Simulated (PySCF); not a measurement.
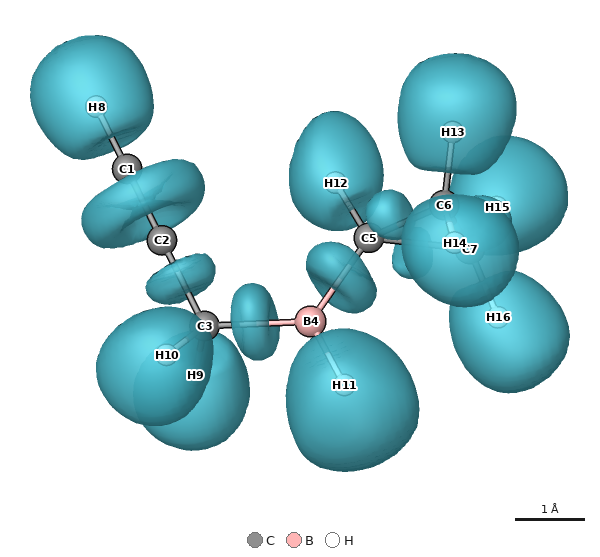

Figure 1: C₆H₉B (SMILES C#CCBC1CC1). Isosurface of the ELF at 0.8 (cyan), seen at an oblique angle. Core shells and regions of very low density are left out.

Geometry: GFN2-xTB.

All numbers below come from CAM-B3LYP/def2-SVPD, SCF density, gas phase (PySCF 2.14.0).

Input file:

```
{"job": {"kind": "uv", "xc": "CAM-B3LYP", "basis": "def2-SVPD", "nstates": 8, "ntriplets": 3}, "charge": 0, "multiplicity": 1}
C      2.791947     1.262049     0.756834
C      2.323798     0.374827     0.103743
C      1.745338    -0.679780    -0.700777
B      0.162475    -0.733345    -0.739523
C     -0.696175     0.054623     0.265174
C     -1.996704     0.702806    -0.192884
C     -2.055064    -0.474585     0.699871
H      3.208545     2.034953     1.330499
H      2.100617    -1.641898    -0.310773
H      2.154942    -0.604574    -1.713384
H     -0.347993    -1.415339    -1.547113
H     -0.179981     0.621942     1.033251
H     -2.225805     1.677656     0.210290
H     -2.282110     0.580361    -1.226477
H     -2.331276    -0.333739     1.734027
H     -2.380151    -1.417011     0.285832
```

Run with:

```sh
OMP_NUM_THREADS=1 python probes_run.py task.json out
```

Question: What do the ELF domains correspond to?

Answer: The surface consists of two regions between bonded B–C atoms (shared pairs), five regions between bonded C–C atoms (shared pairs) and nine regions around hydrogen nuclei.

Values along some short contacts:
C–C (1.20 Å): the ELF peaks at about 0.80 between the atoms; a short, multiple covalent bond. C–B (1.54 Å): the ELF peaks at about 1 between the atoms (a shared electron pair).

The TDDFT CAM-B3LYP/def2-SVPD run behind this (16 atoms in its input) took 1.8 min of wall time on one thread of Intel Xeon at 2.5 GHz, with a peak memory of 0.96 GiB. The host was shared with other jobs, which can slow a run.
